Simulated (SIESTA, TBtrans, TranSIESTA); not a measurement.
## Transport through Si chain with one bond drawn out by 0.5 Å

Aim: the current through Si chain with one bond drawn out by 0.5 Å as the bias grows, with the potential solved under bias. The current runs along the third cell vector; the first and last atoms are layers of the leads.

Main program and level: SIESTA 5.4.2, TranSIESTA 5.4.2 and TBtrans 5.4.2; PBE, numerical atomic orbitals (DZP), PseudoDojo norm-conserving files converted to PSML; Green functions with half-infinite leads, in the first sound run; inputs show where later runs differ.

## (1) Set-up

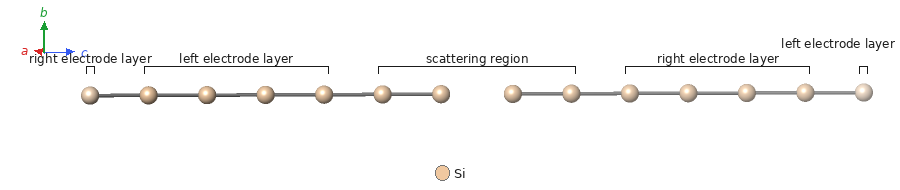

Start, viewed from the side, with the c axis across the page; silicon light orange. Some periodic images of atoms are drawn too.

The cell holds 12 atoms: 12 Si. Cell: a = 9.000 Å, b = 9.000 Å, c = 26.900 Å, α = 90.0°, β = 90.0°, γ = 90.0°. Regions: left electrode layer, 4 atoms (4 Si); scattering region, 4 atoms (4 Si); right electrode layer, 4 atoms (4 Si). Vacuum lies along a and b. The structure's axis is c.

Structure file:

```xyz
12
Lattice="9.0000 0.0000 0.0000 0.0000 9.0000 0.0000 0.0000 0.0000 26.9000" Properties=species:S:1:pos:R:3
Si    4.5000    4.5000    1.1000
Si    4.5000    4.5000    3.3000
Si    4.5000    4.5000    5.5000
Si    4.5000    4.5000    7.7000
Si    4.5000    4.5000    9.9000
Si    4.5000    4.5000   12.1000
Si    4.5000    4.5000   14.8000
Si    4.5000    4.5000   17.0000
Si    4.5000    4.5000   19.2000
Si    4.5000    4.5000   21.4000
Si    4.5000    4.5000   23.6000
Si    4.5000    4.5000   25.8000
```

## (2) One principal layer of the lead

First the electrode alone: a periodic run of one principal layer, saved for the self-energies. Its Fermi level is the reference for all that follows.

ELEC.fdf

```
SystemLabel ELEC
NumberOfAtoms 4
NumberOfSpecies 1
%block ChemicalSpeciesLabel
  1 14 Si
%endblock ChemicalSpeciesLabel
LatticeConstant 1.0 Ang
%block LatticeVectors
  9.000000 0.000000 0.000000
  0.000000 9.000000 0.000000
  0.000000 0.000000 8.800000
%endblock LatticeVectors
AtomicCoordinatesFormat Ang
%block AtomicCoordinatesAndAtomicSpecies
  4.500000 4.500000 1.100000 1
  4.500000 4.500000 3.300000 1
  4.500000 4.500000 5.500000 1
  4.500000 4.500000 7.700000 1
%endblock AtomicCoordinatesAndAtomicSpecies
XC.Functional GGA
XC.Authors PBE
PAO.BasisSize DZP
PAO.EnergyShift 0.01 Ry
PAO.SplitNorm 0.15
Mesh.Cutoff 250 Ry
ElectronicTemperature 300 K
Spin non-polarized
MaxSCFIterations 200
SCF.MustConverge true
SCF.DM.Tolerance 0.0001
SCF.H.Tolerance 0.001 eV
SCF.Mixer.Method Pulay
SCF.Mixer.Weight 0.1
SCF.Mixer.History 10
WriteMullikenPop 1
%block kgrid.MonkhorstPack
  1 0 0 0.0
  0 1 0 0.0
  0 0 36 0.0
%endblock kgrid.MonkhorstPack
Diag.ParallelOverK true
TS.HS.Save true
TS.DE.Save true
```

Launch:

```console
OMP_NUM_THREADS=1 mpirun -n 2 siesta ELEC.fdf > main.lead.out
```

What it wrote:

```text
[set-up: chosen lines alone; mixer, timer, moment and ruler lines and repeats of a warning are left out throughout]
                           *  WELCOME TO SIESTA  *
reinit: Reading from file ELEC.fdf
reinit: System Label: ELEC
%block PAO.Basis                 # Define Basis set
# WARNING: This information might be incomplete!
Si                    2                    # Species label, number of l-shells
 n=3   0   2                         # n, l, Nzeta
   5.392      3.847
   1.000      1.000
 n=3   1   2 P   1                   # n, l, Nzeta, Polarization, NzetaPol
   6.844      4.952
   1.000      1.000
%endblock PAO.Basis
siesta: System type = chain
initatomlists: Number of atoms, orbitals, and projectors:      4    52    72
redata: Spin configuration                          = none
redata: Mesh Cutoff                                 =   250.0000 Ry
redata: Max. number of SCF Iter                     =      200
Total number of electrons:    16.000000
siesta: k-grid: Number of k-points = 19
Attempting to read DM from file... Failed...
InitMesh: MESH = 90 x 90 x 90 = 729000
InitMesh: Mesh cutoff (required, used) =   250.000   276.377 Ry
[...]
iscf     Eharris(eV)        E_KS(eV)     FreeEng(eV)     dDmax    Ef(eV) dHmax(eV)
   scf:    1     -451.739896     -450.921682     -450.929296  1.255320 -4.636666  0.117447
   scf:    2     -450.924389     -450.923040     -450.930643  0.001372 -4.645235  0.105364
   scf:    3     -450.932824     -450.928207     -450.935683  0.011509 -4.715511  0.013162
   scf:    4     -450.928318     -450.928268     -450.935715  0.001018 -4.717618  0.004528
   scf:    5     -450.928287     -450.928278     -450.935709  0.000513 -4.719943  0.011409
   scf:    6     -450.928258     -450.928269     -450.935715  0.000455 -4.714534  0.000029
   scf:    7     -450.928270     -450.928269     -450.935715  0.000008 -4.714585  0.000147
SCF Convergence by DM+H criterion
max |DM_out - DM_in|         :     0.0000075386
max |H_out - H_in|      (eV) :     0.0001472603
SCF cycle converged after 7 iterations
[...]
siesta: E_KS(eV) =             -450.9283
[...]
Max    0.000032    constrained
[...]
siesta: Final energy (eV):
siesta:  Band Struct. =    -139.297261
siesta:       Kinetic =     156.474668
siesta:       Hartree =     328.029628
siesta:         Edftu =       0.000000
siesta:       Eso     =       0.000000
siesta:    Ext. field =       0.000000
siesta:         Exch. =    -141.552421
siesta:         Corr. =     -17.856133
siesta:     Bulk bias =       0.000000
siesta:   Exch.-corr. =    -159.408554
siesta:  Ion-electron =    -787.997000
siesta:       Ion-ion =      11.972988
siesta:       Ekinion =       0.000000
siesta: D3 dispersion =       0.000000
siesta:         Total =    -450.928269
siesta:         Fermi =      -4.714585
[...]
WARNING: BASIS_ENTHALPY and BASIS_HARRIS_ENTHALPY files are deprecated. They will be removed in future releases.
[...]
Mulliken Atomic Populations:
Atom #   charge [q] valence [e]  Species
     1    -0.000000    4.000000  Si
     2     0.000000    4.000000  Si
     3    -0.000000    4.000000  Si
     4     0.000000    4.000000  Si
--------------------
 Total     0.000000
[...]
Job completed
Job completed
```

Run time: 4.6 s. Hardware: 2 MPI ranks of Arm Neoverse V1, shared host; peak memory 0.42 GiB.

This step gave:

```yaml
free_energy: -450.9357 eV
fermi_energy: -4.715 eV
orbitals: 52
largest_coupling_past_the_next_principal_layer: 0 eV
```

SIESTA lists orbital radii in bohr. The longest on the lead's atoms, 6.84 bohr, is 3.62 Å, so two such orbitals overlap up to 7.24 Å; the nearest atoms of layers two apart are 11.00 Å apart. The projectors of the pseudopotentials let the Hamiltonian reach a little farther than the overlap.

The open system couples each principal layer to its neighbours alone. The stored Hamiltonian has no element past the next layer.

## (3) Self-consistent junction, 0 V

This step: PBE, numerical atomic orbitals (DZP), PseudoDojo norm-conserving files converted to PSML; open system by non-equilibrium Green functions (TranSIESTA 5.4.2).

The scattering region is made self-consistent with the leads attached; the density comes from a contour in the complex plane, and the charge is free to flow in or out.

DEV.fdf

```
SystemLabel DEV
NumberOfAtoms 12
NumberOfSpecies 1
%block ChemicalSpeciesLabel
  1 14 Si
%endblock ChemicalSpeciesLabel
LatticeConstant 1.0 Ang
%block LatticeVectors
  9.000000 0.000000 0.000000
  0.000000 9.000000 0.000000
  0.000000 0.000000 26.900000
%endblock LatticeVectors
AtomicCoordinatesFormat Ang
%block AtomicCoordinatesAndAtomicSpecies
  4.500000 4.500000 1.100000 1
  4.500000 4.500000 3.300000 1
  4.500000 4.500000 5.500000 1
  4.500000 4.500000 7.700000 1
  4.500000 4.500000 9.900000 1
  4.500000 4.500000 12.100000 1
  4.500000 4.500000 14.800000 1
  4.500000 4.500000 17.000000 1
  4.500000 4.500000 19.200000 1
  4.500000 4.500000 21.400000 1
  4.500000 4.500000 23.600000 1
  4.500000 4.500000 25.800000 1
%endblock AtomicCoordinatesAndAtomicSpecies
XC.Functional GGA
XC.Authors PBE
PAO.BasisSize DZP
PAO.EnergyShift 0.01 Ry
PAO.SplitNorm 0.15
Mesh.Cutoff 250 Ry
ElectronicTemperature 300 K
Spin non-polarized
MaxSCFIterations 200
SCF.MustConverge true
SCF.DM.Tolerance 0.002
SCF.H.Tolerance 0.03 eV
TS.SCF.DM.Tolerance 0.0001
TS.SCF.H.Tolerance 2.205e-04 Ry
SCF.Mixer.Method Pulay
SCF.Mixer.Weight 0.1
SCF.Mixer.History 10
WriteMullikenPop 1
%block kgrid.MonkhorstPack
  1 0 0 0.0
  0 1 0 0.0
  0 0 6 0.0
%endblock kgrid.MonkhorstPack
%block TS.Elecs
  Left
  Right
%endblock TS.Elecs
%block TS.Elec.Left
  HS ELEC.TSHS
  DM-init bulk
  chemical-potential Left
  semi-inf-direction -A3
  electrode-position 1
  bulk true
  Eta 0.0001 eV
  Out-of-core true
  tbt.Out-of-core false
%endblock TS.Elec.Left
%block TS.Elec.Right
  HS ELEC.TSHS
  DM-init bulk
  chemical-potential Right
  semi-inf-direction +A3
  electrode-position end -1
  bulk true
  Eta 0.0001 eV
  Out-of-core true
  tbt.Out-of-core false
%endblock TS.Elec.Right
%block TS.ChemPots
  Left
  Right
%endblock TS.ChemPots
%block TS.ChemPot.Left
  mu V/2
  contour.eq
    begin
      C-Left
      T-Left
    end
%endblock TS.ChemPot.Left
%block TS.Contour.C-Left
  part circle
  from -30.0 eV + V/2 to -10 kT + V/2
  points 25
  method g-legendre
%endblock TS.Contour.C-Left
%block TS.Contour.T-Left
  part tail
  from prev to inf
  points 10
  method g-fermi
%endblock TS.Contour.T-Left
%block TS.ChemPot.Right
  mu -V/2
  contour.eq
    begin
      C-Right
      T-Right
    end
%endblock TS.ChemPot.Right
%block TS.Contour.C-Right
  part circle
  from -30.0 eV - V/2 to -10 kT - V/2
  points 25
  method g-legendre
%endblock TS.Contour.C-Right
%block TS.Contour.T-Right
  part tail
  from prev to inf
  points 10
  method g-fermi
%endblock TS.Contour.T-Right
TS.Elecs.Neglect.Principal true
TS.Contours.Eq.Pole 2.5 eV
%block TS.Contours.nEq
  neq
%endblock TS.Contours.nEq
%block TS.Contour.nEq.neq
  part line
  from -|V|/2 - 5 kT to |V|/2 + 5 kT
  delta 0.02 eV
  method mid-rule
%endblock TS.Contour.nEq.neq
SaveElectrostaticPotential true
DM.UseSaveDM true
SolutionMethod transiesta
TS.Voltage 0 eV
TS.SCF.dQ.Converge false
TS.Contours.nEq.Eta 0.005 eV
```

Launch:

```console
OMP_NUM_THREADS=1 mpirun -n 2 siesta DEV.fdf > main.scf0.out
```

What it wrote:

```text
[set-up: chosen lines alone; mixer, timer, moment and ruler lines and repeats of a warning are left out throughout]
                           *  WELCOME TO SIESTA  *
reinit: Reading from file DEV.fdf
reinit: System Label: DEV
# WARNING: This information might be incomplete!
siesta: System type = chain
initatomlists: Number of atoms, orbitals, and projectors:     12   156   216
redata: Spin configuration                          = none
redata: Mesh Cutoff                                 =   250.0000 Ry
redata: Max. number of SCF Iter                     =      200
Total number of electrons:    48.000000
siesta: k-grid: Number of k-points = 4
ts: Voltage                                         =    0.0000 Volts
ts: Electronic temperature                          =  300.000000 K
ts: Solution method                                 =    BTD
ts:           >> Electrodes <<
ts: >> Left
ts:   Semi-infinite direction for electrode         = negative wrt. E3
ts:   Chemical shift                                =    0.000000 eV
ts:   Electronic temperature                        =  300.000000 K
ts:   Bulk H, S in electrode region                 =    T
ts: >> Right
ts:   Semi-infinite direction for electrode         = positive wrt. E3
ts:   Chemical shift                                =    0.000000 eV
ts:   Electronic temperature                        =  300.000000 K
ts:   Bulk H, S in electrode region                 =    T
ts:            >> Residual contour <<
ts:    Number of poles                              =   16
ts:          >> Equilibrium contour <<
 Left principal cell is perfect!
 Right principal cell is perfect!
Attempting to read DM, EDM from TSDE file... Failed...
Attempting to read DM from file... Failed...
transiesta: Initialization run using siesta
InitMesh: MESH = 90 x 90 x 256 = 2073600
InitMesh: Mesh cutoff (required, used) =   250.000   250.310 Ry
[...]
iscf     Eharris(eV)        E_KS(eV)     FreeEng(eV)     dDmax    Ef(eV) dHmax(eV)
   scf:    1    -1353.500235    -1351.544122    -1351.565129  1.265862 -4.557453  3.973386
   scf:    2    -1350.047290    -1351.748739    -1351.770490  0.093574 -4.703689  3.766704
   scf:    3    -1352.472998    -1352.383764    -1352.404058  0.027642 -4.647565  0.456448
   scf:    4    -1352.508316    -1352.466975    -1352.487275  0.015739 -4.675458  0.402214
   scf:    5    -1352.485690    -1352.479404    -1352.499870  0.006885 -4.696213  0.179405
   scf:    6    -1352.489377    -1352.484747    -1352.504992  0.004862 -4.715740  0.161435
   scf:    7    -1352.490325    -1352.487980    -1352.507976  0.006778 -4.747891  0.040017
   scf:    8    -1352.487922    -1352.488232    -1352.508106  0.002692 -4.751851  0.083213
   scf:    9    -1352.488937    -1352.488705    -1352.508560  0.002428 -4.764149  0.006377
   scf:   10    -1352.488756    -1352.488733    -1352.508567  0.000355 -4.764534  0.004712
SCF Convergence by DM+H criterion
max |DM_out - DM_in|         :     0.0003548099
max |H_out - H_in|      (eV) :     0.0047121367
SCF cycle converged after 10 iterations
[...]
*  WELCOME TO TRANSIESTA  *
[...]
transiesta: Initializing bulk DM in electrodes.
[...]
transiesta: Charge distribution, target =     48.00000
Total charge                  [Q]  :     48.00084
Device                        [D]  :     14.67291
Left                          [E1] :    14.63676
Left                 / device [C1] :     1.34559
Right                         [E2] :    14.63676
Right                / device [C2] :     1.34559
Other                         [O]  :      1.36324
Excess charge                [dQ]  :  8.41066E-04
ts-q:         D        E1        C1        E2        C2         dQ
ts-q:    14.755    14.637     1.392    14.637     1.392  0.177E+00
[...]
iscf     Eharris(eV)        E_KS(eV)     FreeEng(eV)     dDmax    Ef(eV) dHmax(eV)
ts-scf:    1    -1790.366366    -1788.544969    -1788.544969  0.062745 -4.764534  0.882630
ts-q:    14.401    14.637     1.333    14.637     1.333 -0.297E+00
ts-scf:    2    -1780.080343    -1784.611520    -1784.611520  0.073693 -4.764534  1.668952
ts-q:    14.658    14.637     1.361    14.637     1.361  0.172E-01
ts-scf:    3    -1789.372129    -1787.056542    -1787.056542  0.036982 -4.764534  0.115607
ts-q:    14.646    14.637     1.358    14.637     1.358 -0.468E-03
ts-scf:    4    -1786.785006    -1786.921658    -1786.921658  0.004396 -4.764534  0.055169
ts-q:    14.654    14.637     1.351    14.637     1.351 -0.784E-02
ts-scf:    5    -1786.625276    -1786.773874    -1786.773874  0.009920 -4.764534  0.053401
ts-q:    14.672    14.637     1.350    14.637     1.350  0.971E-02
ts-scf:    6    -1787.092483    -1786.933238    -1786.933238  0.004715 -4.764534  0.075120
ts-q:    14.607    14.637     1.334    14.637     1.334 -0.879E-01
ts-scf:    7    -1785.120916    -1786.043814    -1786.043814  0.019032 -4.764534  0.422807
ts-q:    14.628    14.637     1.340    14.637     1.340 -0.555E-01
ts-scf:    8    -1786.656241    -1786.348387    -1786.348387  0.007198 -4.764534  0.253590
ts-q:    14.696    14.637     1.357    14.637     1.357  0.473E-01
ts-scf:    9    -1788.189895    -1787.277957    -1787.277957  0.020285 -4.764534  0.267544
ts-q:    14.651    14.637     1.344    14.637     1.344 -0.235E-01
ts-scf:   10    -1785.953867    -1786.622845    -1786.622845  0.014806 -4.764534  0.089498
ts-q:    14.659    14.637     1.348    14.637     1.348 -0.827E-02
ts-scf:   11    -1786.936898    -1786.779533    -1786.779533  0.004116 -4.764534  0.015796
ts-q:    14.659    14.637     1.348    14.637     1.348 -0.839E-02
ts-scf:   12    -1786.773815    -1786.776678    -1786.776678  0.000127 -4.764534  0.015861
ts-q:    14.661    14.637     1.348    14.637     1.348 -0.522E-02
ts-scf:   13    -1786.829685    -1786.803088    -1786.803088  0.000475 -4.764534  0.000968
ts-q:    14.661    14.637     1.348    14.637     1.348 -0.541E-02
ts-scf:   14    -1786.799200    -1786.801150    -1786.801150  0.000046 -4.764534  0.000020
SCF Convergence by DM+H criterion
max |DM_out - DM_in|         :     0.0000461397
max |H_out - H_in|      (eV) :     0.0000196548
     Q(TS) - Q(dev)          :    -0.0054076212
SCF cycle converged after 14 iterations
[...]
siesta: E_KS(eV) =            -1352.5840
[...]
Max    0.839253    constrained
[...]
Max    0.839253    constrained
[...]
transiesta: Charge distribution, target =     48.00000
Total charge                  [Q]  :     47.99459
Device                        [D]  :     14.66124
Left                          [E1] :    14.63676
Left                 / device [C1] :     1.34830
Right                         [E2] :    14.63676
Right                / device [C2] :     1.34830
Other                         [O]  :      1.36324
Excess charge                [dQ]  : -5.40762E-03
[...]
siesta: Final energy (eV):
siesta:  Band Struct. =    -417.031413
siesta:       Kinetic =     466.614876
siesta:       Hartree =     966.957063
siesta:         Edftu =       0.000000
siesta:       Eso     =       0.000000
siesta:    Ext. field =       0.000000
siesta:         Exch. =    -423.417331
siesta:         Corr. =     -53.253840
siesta:     Bulk bias =       0.000000
siesta:   Exch.-corr. =    -476.671171
siesta:  Ion-electron =   -2328.116540
siesta:       Ion-ion =      18.631743
siesta:       Ekinion =       0.000000
siesta: D3 dispersion =       0.000000
siesta:         Total =   -1352.584030
ts:         E-dN  =       0.000000
ts:     Band Stru =    -152.067237
ts:       Kinetic =     162.353377
ts:      Ion-elec =   -2458.072162
ts:         Total =   -1786.801150
siesta:         Fermi =      -4.764534
siesta: Atomic forces (eV/Ang):
siesta:      1    0.000000    0.000000    0.001675
siesta:      2   -0.000000    0.000000    0.008058
siesta:      3   -0.000000    0.000000    0.013020
siesta:      4   -0.000000    0.000000   -0.079370
siesta:      5    0.000000   -0.000000    0.013500
siesta:      6    0.000000   -0.000000    0.839253
siesta:      7   -0.000000    0.000000   -0.839253
siesta:      8   -0.000000   -0.000000   -0.013500
siesta:      9    0.000000    0.000000    0.079369
siesta:     10    0.000000    0.000000   -0.013020
siesta:     11    0.000000   -0.000000   -0.008058
siesta:     12   -0.000000    0.000000   -0.001675
siesta: ----------------------------------------
siesta:    Tot    0.000000    0.000000   -0.000000
[...]
WARNING: BASIS_ENTHALPY and BASIS_HARRIS_ENTHALPY files are deprecated. They will be removed in future releases.
[...]
Mulliken Atomic Populations:
Atom #   charge [q] valence [e]  Species
     1    -0.000000    4.000000  Si
     2    -0.000001    4.000001  Si
     3     0.000159    3.999841  Si
     4     0.007313    3.992687  Si
     5    -0.001162    4.001162  Si
     6    -0.003605    4.003605  Si
     7    -0.003606    4.003606  Si
     8    -0.001162    4.001162  Si
     9     0.007313    3.992687  Si
    10     0.000159    3.999841  Si
    11    -0.000001    4.000001  Si
    12     0.000000    4.000000  Si
--------------------
 Total     0.005408
[...]
dhscf: Vacuum level (max, mean) =   -0.038111   -0.059380 eV
[...]
Job completed
Job completed
```

It took 29 s on 2 MPI ranks; peak memory 0.64 GiB.

This step gave:

```yaml
orbitals: 156
excess_charge_of_the_open_region: -0.00541 e
```

The open region is not held to a fixed charge; it ends 0.0054 electron under neutrality, which is small.

(Part 1 of 5 ends here.)

[Logs are printed without paths, hosts, clocks, repeated set-up lines and the standing remarks that a program may print on its own settings, such as how far it seeks lower states.]

[Hosts, paths, dates, database ids (printed as entryN), source tags and the programs' standing remarks are cut or masked in the printed files.]

[The hand estimate by Mott's formula is printed only where it lies within 25 % of the full integral.]
